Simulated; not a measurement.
For Gd⁺ in [Xe] 4f7 5d1 6s1, the spin moment of the 4f shell is fixed at a series of values. Level of theory: scalar-relativistic Kohn-Sham, PBE, spin-polarised, spherical densities, point nucleus. Computed with the in-house radial solver. Wanted, and plotted below: the energy and the exchange splitting.

The energy falls with the moment, to −9.36 eV at M = 7 μB, the largest moment run, in line with Hund's first rule (at fractional spins the functional's fractional-spin error adds to the fall). A fit E = −I M²/4 gives an exchange integral I of about 0.76 eV, and the exchange splitting grows nearly in proportion to M, to 5.33 eV (0.76 eV per μB).

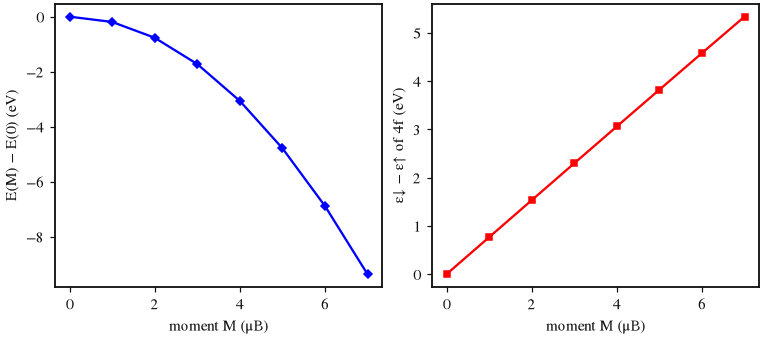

Run times: 8 timed runs behind this took 0.33 to 0.35 s of wall time each (median 0.33 s), on one thread (processor not recorded).
